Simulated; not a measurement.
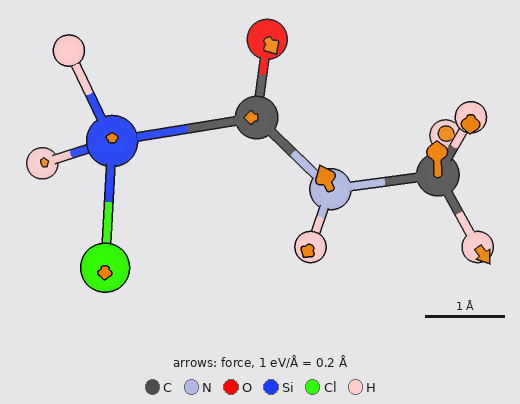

Starting geometry of C2H6ClNOSi with the computed forces as orange arrows. The picture is a ball-and-stick view, seen at a tilt.

The run was meant to prepare an end point of a later path (hydrogen shift) calculation, from a guessed geometry; whether the relaxed structure still is that end point isn't judged here.

Method: RKS PBE0-D4/def2-SVP. Settings: no spin polarisation; force threshold 0.02 eV/Å; at most 50 steps.

**What follows when this structure is relaxed?**

It isn't relaxed: the largest force vector, on a C atom, is 3.56 eV/Å. The final displacements have little in common with the starting forces (cosine between the two patterns 0.11). Over 15 accepted moves (17 points after the start) the energy falls by 29.0 kJ/mol. The largest force component goes from 3 to 0.015 eV/Å. The line search rejected the trial steps at points 8, 10 of the run, counted from 0. An H atom moves most after the best rigid fit: 0.48 Å. Largest moves by element: H 0.48 Å, O 0.22 Å, Cl 0.14 Å, N 0.13 Å, C 0.09 Å, Si 0.03 Å. Near-neighbour distances that change, for instance: C–H 1.165 → 1.102 Å, Cl–Si 2.041 → 2.088 Å, C–H 1.060 → 1.102 Å, C–Si 1.939 → 1.911 Å. Bond angles that change, for instance: H–C–H 114.9° → 108.9°, N–C–H 105.8° → 111.6°, C–Si–H 113.4° → 109.1°. Among other motions, groups turn about C–N by about 35°.

Run time: the PBE0-D4/def2-SVP relaxation behind this (12 atoms in its input) took 63 s on 2 threads of Intel Xeon at 2.6 GHz (Ice Lake), with a peak memory of 0.32 GiB. The command was `dft run input.yaml --threads 2 --pin off --max-ram 3072MiB --backend cpu --events-out ev --progress --plain --runs-dir out`. The host was shared, and the program was a development build.
